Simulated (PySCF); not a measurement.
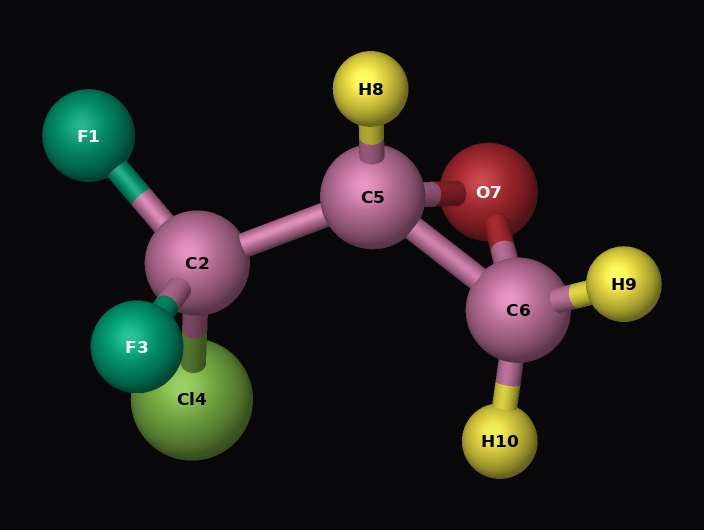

Computed geometry: GFN2-xTB optimisation. No frequency run is at hand to confirm it as a minimum. Properties computed with B3LYP/pcJ-1 indirect spin-spin coupling, non-relativistic, gas phase (PySCF 2.14.0). Isotopes: 13C, 19F, 1H, 17O.

Give the spin–spin coupling constants of these pairs, with the number of bonds between them: F1/C2, C2/F3, F1/F3, F1/C5, F3/C5, F1/C6, F1/H8, F1/O7, F3/O7, F3/C6.

```json
{"pair": "F1, C2", "bonds apart": "1", "J (Hz)": "−365.3"}
{"pair": "C2, F3", "bonds apart": "1", "J (Hz)": "−359.6"}
{"pair": "F1, F3", "bonds apart": "2", "J (Hz)": "123.3"}
{"pair": "F1, C5", "bonds apart": "2", "J (Hz)": "38.4"}
{"pair": "F3, C5", "bonds apart": "2", "J (Hz)": "41.7"}
{"pair": "F1, C6", "bonds apart": "3", "J (Hz)": "2.5"}
{"pair": "F1, H8", "bonds apart": "3", "J (Hz)": "5.5"}
{"pair": "F1, O7", "bonds apart": "3", "J (Hz)": "2.0"}
{"pair": "F3, O7", "bonds apart": "3", "J (Hz)": "9.0"}
{"pair": "F3, C6", "bonds apart": "3", "J (Hz)": "−0.6"}
```

Density functionals are unreliable for couplings to fluorine, so those rows may be far off.

Run time: the B3LYP/pcJ-1 indirect spin-spin coupling run behind this (10 atoms in its input) needed 62 s on one thread of Arm Neoverse N1, with a peak memory of 0.88 GiB. The host was shared with other jobs, which can slow a run.
